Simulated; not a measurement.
Geometry relaxation, with input and output: MgGe4Si4 (part 1 of 2)

- system: MgGe4Si4 (slab, 9 atoms in the cell)
- method: DFT PBE+D3(BJ), scalar-relativistic, plane waves, PAW, PAW set soft_1, no spin polarisation

The input holds or restrains some coordinates. Figures and captions count atoms from 1; the log counts them from 0 in places.

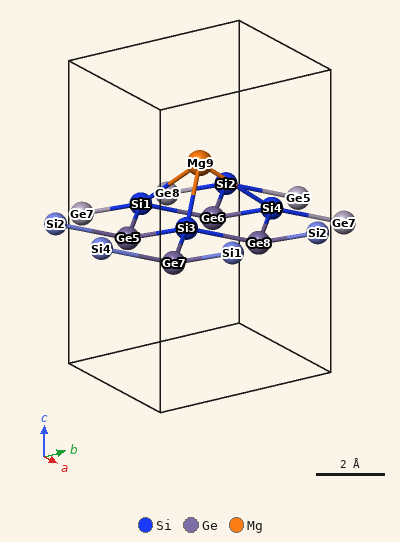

The structure as given in the input (ball-and-stick view of the cell of the calculation, with the vacuum cut short, seen slightly off an axis; neighbours outside the cell are drawn fainter; atoms are numbered from 1 in the order of the input). Near neighbours in the crystal (not all of them lie inside the picture): Si has 3 Ge at 2.34 Å and 1 Mg at 2.72 Å; Si has 3 Ge at 2.34 Å; Ge has 3 Si at 2.34 Å; Mg has 3 Si at 2.72 Å.

The input:
```yaml
crystal:
  lattice:
    - [7.8413033376, -1.0e-10, 0.0]
    - [-3.9206516688, 6.7907678892, 0.0]
    - [0.0, 0.0, 16.0880094426]
  atoms:
    - { symbol: Si, position: [0.1666666667, 0.3333333333, 0.2851819213] }
    - { symbol: Si, position: [0.1666666667, 0.8333333333, 0.2851819213] }
    - { symbol: Si, position: [0.6666666667, 0.3333333333, 0.2851819213] }
    - { symbol: Si, position: [0.6666666667, 0.8333333333, 0.2851819213] }
    - { symbol: Ge, position: [0.3333333333, 0.1666666667, 0.2486323752] }
    - { symbol: Ge, position: [0.3333333333, 0.6666666667, 0.2486323752] }
    - { symbol: Ge, position: [0.8333333333, 0.1666666667, 0.2486323752] }
    - { symbol: Ge, position: [0.8333333333, 0.6666666667, 0.2486323752] }
    - { symbol: Mg, position: [0.5, 0.5, 0.379293517] }
basis:
  ecutwfc: 420
kpoints:
  mp_grid: { grid: [6, 6, 1] }
hamiltonian:
  xc: pbe
  pseudopotentials: { kind: paw, paw: { folder: soft_1 } }
  dispersion: d3bj
scf:
  occupations: { method: gaussian, width: 0.1 }
output:
  forces: true
  eigenvalues: true
  write_density: true
  write_potential: true
  elf: true
  volumetric_format: npy
relax:
  adjacent_minimum: "off"
  f_tol: 0.025
  max_steps: 16
  constraints: [{ sites: [0, 1, 2, 3, 4, 5, 6, 7] }, { sites: [8], fix: xy }]
efield:
  axis: 3
  dipole_correction: true
  ramp_width: 0.04
```

Command:
```bash
dft run input.yaml --threads 1 --pin off --max-ram 3072MiB --backend cpu --events-out ev --progress --plain --runs-dir out
```

What the program printed:
```
Engine: dft, aarch64-unknown-linux-gnu
Pseudopotentials: kind: paw
Pseudopotential: Si, paw, valence charge 4, recommended cutoff 420 eV (normal), [file]
Pseudopotential: Ge, paw, valence charge 14, recommended cutoff 420 eV (normal), [file]
Pseudopotential: Mg, paw, valence charge 10, recommended cutoff 420 eV (normal), [file]
Functional definition: PBE
  parameter kappa = 0.804
  parameter beta = 0.06672455060314922
  exchange = pbe_x(kappa = kappa, mu = beta*pi^2/3)
  correlation = pbe_c(beta = beta)
Crystal: 9 atoms, lattice volume = 856.662 Å³
Basis set: ecut = 420 eV, 16715 PW (Γ), exchange–correlation on 108×108×216 points (8 copies of the dense FFT grid, shifted against one another)
Bands: 50, of which v1, the nominal top of the filled ones, is band 41 counted from 1 (40 counted from 0)
Symmetry: 6 space group operations
Space group: P3m1 (ITA 156), of the structure as read, at distance tolerance 9.5e-5 Å
k-points: 7 of 36 (time reversal used)
Non-local potential: Si, projectors of the file, l = 0: 2, l = 1: 2, l = 2: 1
Non-local potential: Ge, projectors of the file, l = 0: 2, l = 1: 2, l = 2: 3, l = 3: 1
Non-local potential: Mg, projectors of the file, l = 0: 3, l = 1: 2, l = 2: 1
PAW form: soft (Blöchl's): semilocal exchange-correlation on the pseudo side does not see the compensation charge
PAW one-centre angular grid: Si, 110 points (default); XC on 64 Gauss nodes
PAW one-centre angular grid: Ge, 590 points (default); XC on 64 Gauss nodes
PAW one-centre angular grid: Mg, 110 points (default); XC on 64 Gauss nodes
Initial density: superposition of atomic densities (neutral atoms: chi_scale 0, normalization atom)
Initial wavefunctions: pseudopotential atomic-orbital guess
Functional: x = pbe(κ = 0.804, μ = 0.2195149727645171), c = pbe(β = 0.06672455060314922)
SCF iter   1: F=—  HF=-21644.732117 eV  |F-HF|=—  |Δ(HF+E_count)|=         —  Δρ=1.81e-2  dr2=5.51e0  ethr=3.10e-3  p=0.000 e·Å  D=1.02e-7 V/Å  ΔV_dip=-0.00 eV  dr2_dipole=2.20e-1  V_vac-E_F(+/−)=5.25/5.25 eV  ⟨swp⟩=12.0  Hψ=1758  notcnv=0
efield: sawtooth ramp at fractional position 0.7940 (placed from the atoms, in the widest stretch of the axis that holds none; the zero of the levels goes with the place), width 0.0400; the density the first Hamiltonian is built on has a dipole p = 0.000 e·Å; the dipole correction subtracts the counter field D = 1.02e-7 V/Å, which shifts the + side's vacuum level by -0.00 eV against the − side's; the planar-averaged density in the ramp window peaks in size at 2.2e-7 e/Å³
preconditioner: auto → LDOS  [metal: Δε(μ)=0.071 eV  Ē_g=7.356 eV  σ=0.100 eV  W_gap=0.38  n_scr=92 (ndim 8)  ℏωp=7.4 eV  f_vac=0.654  D(μ)=2.64/eV (n_scr^D=2)  β→1.0]
SCF iter   2: F=—  HF=-21644.275755 eV  |F-HF|=—  |Δ(HF+E_count)|=   4.56e-1  Δρ=1.12e-2  dr2=8.03e0  ethr=3.10e-3  p=0.770 e·Å  D=1.63e-1 V/Å  ΔV_dip=-2.62 eV  dr2_dipole=1.80e0  V_vac-E_F(+/−)=2.31/4.93 eV  ⟨swp⟩=6.1  Hψ=990  notcnv=0  defer=19
SCF iter   3: F=—  HF=-21643.095992 eV  |F-HF|=—  |Δ(HF+E_count)|=    1.18e0  Δρ=2.66e-3  dr2=2.30e-1  ethr=3.10e-3  p=0.152 e·Å  D=3.21e-2 V/Å  ΔV_dip=-0.52 eV  dr2_dipole=4.43e-2  V_vac-E_F(+/−)=3.66/4.17 eV  ⟨swp⟩=3.7  Hψ=566  notcnv=0  defer=23
SCF iter   4: F=—  HF=-21643.068598 eV  |F-HF|=—  |Δ(HF+E_count)|=   2.74e-2  Δρ=1.06e-3  dr2=3.86e-2  ethr=2.81e-4  p=0.227 e·Å  D=4.79e-2 V/Å  ΔV_dip=-0.77 eV  dr2_dipole=1.83e-3  V_vac-E_F(+/−)=3.39/4.16 eV  ⟨swp⟩=3.9  Hψ=540  notcnv=0  defer=17
SCF iter   5: F=—  HF=-21643.060341 eV  |F-HF|=—  |Δ(HF+E_count)|=   8.26e-3  Δρ=4.26e-4  dr2=6.14e-3  ethr=4.71e-5  p=0.254 e·Å  D=5.37e-2 V/Å  ΔV_dip=-0.86 eV  dr2_dipole=1.97e-4  V_vac-E_F(+/−)=3.25/4.12 eV  ⟨swp⟩=2.1  Hψ=467  notcnv=0  defer=16
SCF iter   6: F=—  HF=-21643.059700 eV  |F-HF|=—  |Δ(HF+E_count)|=   6.41e-4  Δρ=1.19e-4  dr2=2.09e-4  ethr=7.49e-6  p=0.262 e·Å  D=5.54e-2 V/Å  ΔV_dip=-0.89 eV  dr2_dipole=1.10e-6  V_vac-E_F(+/−)=3.21/4.10 eV  ⟨swp⟩=2.0  Hψ=505  notcnv=0  defer=16
SCF iter   7: F=—  HF=-21643.059796 eV  |F-HF|=—  |Δ(HF+E_count)|=   9.56e-5  Δρ=4.00e-5  dr2=3.52e-5  ethr=2.55e-7  p=0.264 e·Å  D=5.58e-2 V/Å  ΔV_dip=-0.90 eV  dr2_dipole=6.57e-6  V_vac-E_F(+/−)=3.20/4.10 eV  ⟨swp⟩=2.1  Hψ=496  notcnv=0  defer=16
SCF iter   8: F=-21643.059809 eV  HF=-21643.059808 eV  |F-HF|=7.06e-7  |Δ(HF+E_count)|=   1.23e-5  Δρ=1.25e-5  dr2=2.23e-6  ethr=1.91e-8  p=0.263 e·Å  D=5.56e-2 V/Å  ΔV_dip=-0.89 eV  dr2_dipole=3.16e-7  V_vac-E_F(+/−)=3.20/4.09 eV  ⟨swp⟩=25.9  Hψ=4100  notcnv=0
SCF 1 converged in 8 iterations: F = -21643.059809 eV  dr2 = 2.23e-6
  greatest PAW one-centre occupation: 1.000 electrons in one spin orbital (limit 2), on the Mg atom at site 8 (counted from 0), in its partial waves of l = 0
relax step   1: F+E_penalty+E_count = -21643.05980878 eV  Δ(F+E_penalty+E_count) = +0.000e0 eV  max|allowed force component| = 2.688e-1 eV/Å  Δτ_max = 0.0000 Å  (8 SCF iters, dr2 threshold 1.56e-5 eV, accepted)
Initial density: handed on by an earlier stage of this run
Initial wavefunctions: those handed on with the density
iter 1 solved again at ethr=1.55e-5 eV; its pass at ethr=3.10e-3 eV (dr2=1.27e-2 eV) is discarded
SCF iter   1: F=—  HF=-21643.079834 eV  |F-HF|=—  |Δ(HF+E_count)|=         —  Δρ=8.30e-4  dr2=1.92e-2  ethr=1.55e-5  p=0.263 e·Å  D=5.56e-2 V/Å  ΔV_dip=-0.89 eV  dr2_dipole=2.53e-3  V_vac-E_F(+/−)=3.22/4.11 eV  ⟨swp⟩=2.0  Hψ=1157  notcnv=0  defer=16
efield: sawtooth ramp at fractional position 0.7940 (handed on by an earlier solve), width 0.0400; the density the first Hamiltonian is built on has a dipole p = 0.263 e·Å; the dipole correction subtracts the counter field D = 5.56e-2 V/Å, which shifts the + side's vacuum level by -0.89 eV against the − side's; the planar-averaged density in the ramp window peaks in size at 1.9e-6 e/Å³
eigensolver tolerance schedule calibrated: the retry pair's looser diagonalisation under-reported the residual by θ = 0.34 (0.15/decade); ethr = c·dr2/N_el runs at the constant in force after the calibration composes with the one it found (an armed cap, an earlier calibration), c = 4.7e-2
preconditioner: auto → LDOS  [insulator: Δε(μ)=0.312 eV  Ē_g=6.960 eV  σ=0.100 eV  W_gap=0.51  n_scr=92 (ndim 8)  ℏωp=7.4 eV  f_vac=0.675  D(μ)=3.50/eV (n_scr^D=4)  ε∞_Penn≈2.1  β→1.0]
SCF iter   2: F=—  HF=-21643.077775 eV  |F-HF|=—  |Δ(HF+E_count)|=   2.06e-3  Δρ=3.26e-4  dr2=3.06e-3  ethr=1.10e-5  p=0.251 e·Å  D=5.30e-2 V/Å  ΔV_dip=-0.85 eV  dr2_dipole=8.29e-5  V_vac-E_F(+/−)=3.25/4.11 eV  ⟨swp⟩=2.0  Hψ=444  notcnv=0  defer=16
SCF iter   3: F=—  HF=-21643.077422 eV  |F-HF|=—  |Δ(HF+E_count)|=   3.53e-4  Δρ=1.88e-4  dr2=1.08e-3  ethr=1.75e-6  p=0.252 e·Å  D=5.31e-2 V/Å  ΔV_dip=-0.85 eV  dr2_dipole=1.45e-5  V_vac-E_F(+/−)=3.25/4.10 eV  ⟨swp⟩=2.3  Hψ=622  notcnv=0  defer=17
SCF iter   4: F=—  HF=-21643.077185 eV  |F-HF|=—  |Δ(HF+E_count)|=   2.37e-4  Δρ=8.28e-5  dr2=1.54e-4  ethr=6.18e-7  p=0.251 e·Å  D=5.31e-2 V/Å  ΔV_dip=-0.85 eV  dr2_dipole=7.11e-6  V_vac-E_F(+/−)=3.25/4.10 eV  ⟨swp⟩=2.4  Hψ=564  notcnv=0  defer=17
SCF iter   5: F=—  HF=-21643.077158 eV  |F-HF|=—  |Δ(HF+E_count)|=   2.77e-5  Δρ=2.55e-5  dr2=1.68e-5  ethr=8.80e-8  p=0.251 e·Å  D=5.30e-2 V/Å  ΔV_dip=-0.85 eV  dr2_dipole=9.91e-7  V_vac-E_F(+/−)=3.25/4.10 eV  ⟨swp⟩=2.0  Hψ=446  notcnv=0  defer=17
SCF iter   6: F=-21643.077156 eV  HF=-21643.077159 eV  |F-HF|=2.85e-6  |Δ(HF+E_count)|=   8.43e-7  Δρ=1.11e-5  dr2=4.35e-6  ethr=2.58e-9  p=0.251 e·Å  D=5.30e-2 V/Å  ΔV_dip=-0.85 eV  dr2_dipole=5.84e-7  V_vac-E_F(+/−)=3.25/4.10 eV  ⟨swp⟩=21.0  Hψ=3738  notcnv=0
SCF 2 converged in 6 iterations: F = -21643.077156 eV  dr2 = 4.35e-6
relax step   2: F+E_penalty+E_count = -21643.07715570 eV  Δ(F+E_penalty+E_count) = -1.735e-2 eV  max|allowed force component| = 1.281e-1 eV/Å  Δτ_max = 0.0898 Å  (6 SCF iters, dr2 threshold 4.52e-6 eV, accepted)
SCF iter   1: F=—  HF=-21643.087575 eV  |F-HF|=—  |Δ(HF+E_count)|=         —  Δρ=8.79e-4  dr2=2.48e-2  ethr=2.55e-4  p=0.251 e·Å  D=5.30e-2 V/Å  ΔV_dip=-0.85 eV  dr2_dipole=3.52e-3  V_vac-E_F(+/−)=3.30/4.15 eV  ⟨swp⟩=4.1  Hψ=791  notcnv=0  defer=16
efield: sawtooth ramp at fractional position 0.7940 (handed on by an earlier solve), width 0.0400; the density the first Hamiltonian is built on has a dipole p = 0.251 e·Å; the dipole correction subtracts the counter field D = 5.30e-2 V/Å, which shifts the + side's vacuum level by -0.85 eV against the − side's; the planar-averaged density in the ramp window peaks in size at 2.9e-6 e/Å³
preconditioner: auto → LDOS  [insulator: Δε(μ)=0.309 eV  Ē_g=6.941 eV  σ=0.100 eV  W_gap=0.70  n_scr=92 (ndim 8)  ℏωp=7.4 eV  f_vac=0.672  D(μ)=3.56/eV (n_scr^D=4)  ε∞_Penn≈2.1  β→1.0]
SCF iter   2: F=—  HF=-21643.084789 eV  |F-HF|=—  |Δ(HF+E_count)|=   2.79e-3  Δρ=4.11e-4  dr2=9.48e-3  ethr=3.03e-5  p=0.241 e·Å  D=5.08e-2 V/Å  ΔV_dip=-0.82 eV  dr2_dipole=1.51e-3  V_vac-E_F(+/−)=3.32/4.14 eV  ⟨swp⟩=2.0  Hψ=461  notcnv=0  defer=16
SCF iter   3: F=—  HF=-21643.084197 eV  |F-HF|=—  |Δ(HF+E_count)|=   5.92e-4  Δρ=3.22e-4  dr2=3.84e-3  ethr=1.16e-5  p=0.235 e·Å  D=4.97e-2 V/Å  ΔV_dip=-0.80 eV  dr2_dipole=1.05e-4  V_vac-E_F(+/−)=3.33/4.13 eV  ⟨swp⟩=2.0  Hψ=434  notcnv=0  defer=16
SCF iter   4: F=—  HF=-21643.083414 eV  |F-HF|=—  |Δ(HF+E_count)|=   7.83e-4  Δρ=1.27e-4  dr2=6.87e-4  ethr=4.68e-6  p=0.232 e·Å  D=4.91e-2 V/Å  ΔV_dip=-0.79 eV  dr2_dipole=4.10e-5  V_vac-E_F(+/−)=3.33/4.12 eV  ⟨swp⟩=2.0  Hψ=433  notcnv=0  defer=16
SCF iter   5: F=—  HF=-21643.083472 eV  |F-HF|=—  |Δ(HF+E_count)|=   5.83e-5  Δρ=4.07e-5  dr2=4.11e-5  ethr=8.37e-7  p=0.231 e·Å  D=4.88e-2 V/Å  ΔV_dip=-0.78 eV  dr2_dipole=3.32e-6  V_vac-E_F(+/−)=3.33/4.12 eV  ⟨swp⟩=2.0  Hψ=414  notcnv=0  defer=16
SCF iter   6: F=—  HF=-21643.083477 eV  |F-HF|=—  |Δ(HF+E_count)|=   5.26e-6  Δρ=1.96e-5  dr2=1.48e-5  ethr=5.01e-8  p=0.231 e·Å  D=4.87e-2 V/Å  ΔV_dip=-0.78 eV  dr2_dipole=2.50e-6  V_vac-E_F(+/−)=3.33/4.12 eV  ⟨swp⟩=2.0  Hψ=494  notcnv=0  defer=16
SCF iter   7: F=-21643.083479 eV  HF=-21643.083479 eV  |F-HF|=7.76e-7  |Δ(HF+E_count)|=   1.11e-6  Δρ=6.78e-6  dr2=9.03e-7  ethr=1.25e-9  p=0.230 e·Å  D=4.86e-2 V/Å  ΔV_dip=-0.78 eV  dr2_dipole=3.81e-9  V_vac-E_F(+/−)=3.33/4.12 eV  ⟨swp⟩=19.9  Hψ=3274  notcnv=0
SCF 3 converged in 7 iterations: F = -21643.083479 eV  dr2 = 9.03e-7
relax step   3: F+E_penalty+E_count = -21643.08347938 eV  Δ(F+E_penalty+E_count) = -6.324e-3 eV  max|allowed force component| = 9.227e-3 eV/Å  Δτ_max = 0.0938 Å  (7 SCF iters, dr2 threshold 1.03e-6 eV, accepted)
iter 1 solved again at ethr=1.12e-9 eV; its pass at ethr=3.10e-3 eV (dr2=9.22e-7 eV) is discarded
SCF iter   1: F=—  HF=-21643.083439 eV  |F-HF|=—  |Δ(HF+E_count)|=         —  Δρ=6.84e-6  dr2=9.22e-7  ethr=1.12e-9  p=0.230 e·Å  D=4.86e-2 V/Å  ΔV_dip=-0.78 eV  dr2_dipole=2.28e-9  V_vac-E_F(+/−)=3.33/4.12 eV  ⟨swp⟩=1.0  Hψ=868  notcnv=0
efield: sawtooth ramp at fractional position 0.7940 (handed on by an earlier solve), width 0.0400; the density the first Hamiltonian is built on has a dipole p = 0.230 e·Å; the dipole correction subtracts the counter field D = 4.86e-2 V/Å, which shifts the + side's vacuum level by -0.78 eV against the − side's; the planar-averaged density in the ramp window peaks in size at 3.2e-6 e/Å³
preconditioner: auto → LDOS  [insulator: Δε(μ)=0.313 eV  Ē_g=6.951 eV  σ=0.100 eV  W_gap=0.59  n_scr=92 (ndim 8)  ℏωp=7.4 eV  f_vac=0.673  D(μ)=3.61/eV (n_scr^D=4)  ε∞_Penn≈2.1  β→1.0]
SCF iter   2: F=—  HF=-21643.083480 eV  |F-HF|=—  |Δ(HF+E_count)|=   4.12e-5  Δρ=5.28e-6  dr2=1.31e-6  ethr=1.12e-9  p=0.230 e·Å  D=4.86e-2 V/Å  ΔV_dip=-0.78 eV  dr2_dipole=1.79e-7  V_vac-E_F(+/−)=3.33/4.12 eV  ⟨swp⟩=2.0  Hψ=494  notcnv=0
SCF iter   3: F=—  HF=-21643.083480 eV  |F-HF|=—  |Δ(HF+E_count)|=   1.01e-7  Δρ=2.82e-6  dr2=2.82e-7  ethr=1.12e-9  p=0.230 e·Å  D=4.86e-2 V/Å  ΔV_dip=-0.78 eV  dr2_dipole=9.12e-9  V_vac-E_F(+/−)=3.33/4.12 eV  ⟨swp⟩=2.0  Hψ=490  notcnv=0
SCF iter   4: F=—  HF=-21643.083480 eV  |F-HF|=—  |Δ(HF+E_count)|=   1.83e-8  Δρ=1.85e-6  dr2=1.29e-7  ethr=3.44e-10  p=0.230 e·Å  D=4.86e-2 V/Å  ΔV_dip=-0.78 eV  dr2_dipole=9.61e-9  V_vac-E_F(+/−)=3.33/4.12 eV  ⟨swp⟩=2.0  Hψ=491  notcnv=0
SCF iter   5: F=-21643.083480 eV  HF=-21643.083480 eV  |F-HF|=1.49e-8  |Δ(HF+E_count)|=   1.27e-8  Δρ=6.68e-7  dr2=1.76e-8  ethr=1.22e-10  p=0.230 e·Å  D=4.86e-2 V/Å  ΔV_dip=-0.78 eV  dr2_dipole=1.49e-9  V_vac-E_F(+/−)=3.33/4.12 eV  ⟨swp⟩=12.4  Hψ=2450  notcnv=0
SCF 4 converged in 5 iterations: F = -21643.083480 eV  dr2 = 1.76e-8
relax step   4: F+E_penalty+E_count = -21643.08347969 eV  Δ(F+E_penalty+E_count) = -3.044e-7 eV  max|allowed force component| = 8.875e-3 eV/Å  Δτ_max = 0.0000 Å  (5 SCF iters, accepted)
```

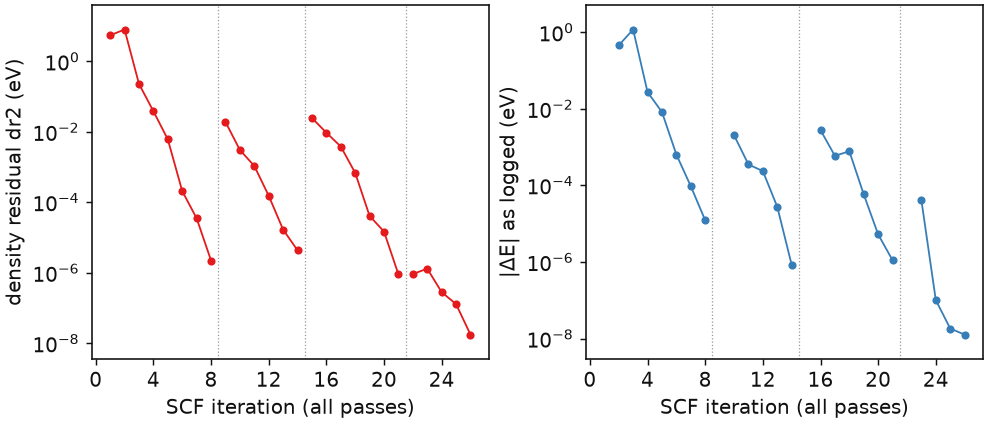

Convergence of the self-consistent field: density residual dr2 and size of the energy change against the SCF iteration. The dotted lines part the SCF passes of the relaxation: geometry steps, rejected trials and re-solves on a re-selected basis. The passes take 8, 6, 7 and 5 iterations.

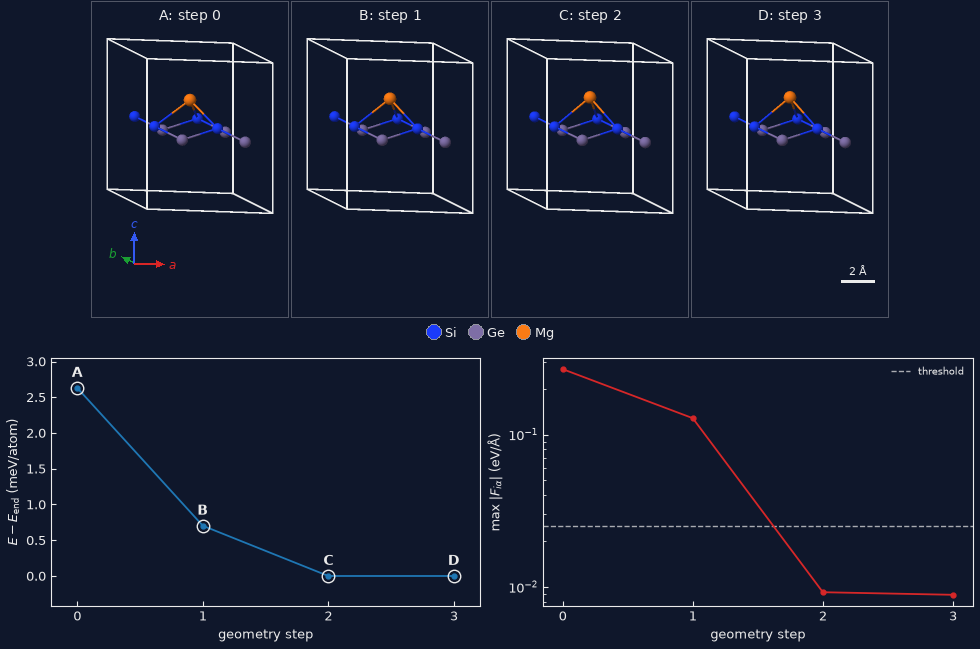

Frames of the restrained relaxation (ball-and-stick view of the cell of the calculation, with the vacuum cut short, seen slightly off an axis) above the curves, on which the letters mark them (the first geometry is step 0 here and step 1 in the log).

The PBE+D3(BJ) relaxation behind this (9 atoms in its input) needed 3.4 min of wall time on one thread of Arm Neoverse N1, with a peak memory of 0.85 GiB. The host was shared, and the program was a development build.
